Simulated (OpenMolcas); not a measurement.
# SiNH4O (SMILES N[SiH]O) in OpenMolcas

Aim: a single-point energy of SiNH4O.

Program for the calculation: OpenMolcas 26.06.

1 further run of the same task is left out (set aside as unsound or not needed).

## Step 1: The molecule

The species is SiNH4O (7 atoms), meant as a doublet with charge 0. As SMILES, `N[SiH]O`. Geometry: relaxed at PBE0-D4/def2-TZVP. This is one conformer, not always the lowest.

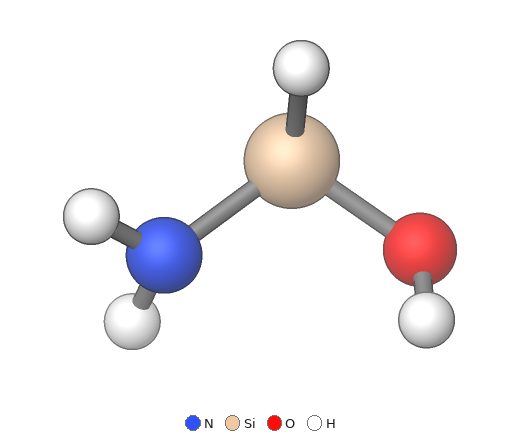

The structure, seen from a chosen angle (nitrogen blue, silicon light orange, oxygen red, hydrogen white).

## Step 2: The run

geom.xyz

```xyz
8

N     -0.694900     0.548300    -0.575200
Si     0.293100     0.159000     0.781300
O      1.622900    -0.672400     0.270300
H     -0.355900     1.168100    -1.294800
H     -1.685800     0.673200    -0.432900
H     -0.599100    -0.661900     1.664700
H      1.480900    -1.282400    -0.459000
```

job.inp

```
&GATEWAY
  COORD
  geom.xyz
  BASIS
  ANO-L-VDZ
  GROUP
  NoSym

&SEWARD

&SCF
  UHF
  SPIN
  2
  PRORBITALS
  1 1

&RASSCF
  FILEORB
  $Project.UnaOrb
  SPIN
  2
  NACTEL
  1 0 0
  INACTIVE
  16
  RAS2
  1
  OUTORBITALS
  Canonical
  ORBLISTING
  Nothing

&CASPT2
  IPEA
  0.0
  FROZEN
  7
```

Command:

```console
$ export MOLCAS_MEM=1860
$ pymolcas job.inp > job.log
```

Output:

```text
--- Start Module: gateway ---

                                              &GATEWAY

                       available to each process: 1.9 GB of memory, 1 thread

 Error reading geometry
--- Stop Module: gateway /rc=_RC_INPUT_ERROR_ ---

.####################.
.# User input error #.
.####################.

    Timing: Wall=0.03 User=0.01 System=0.02
```

Run time: 0.26 s. Hardware: 1 thread of Arm Neoverse V1, shared host.

## Step 3: Reading the log

The program refused the input.

The telling line is `Error reading geometry`. What is wrong: an atom count or index doesn't match the structure.
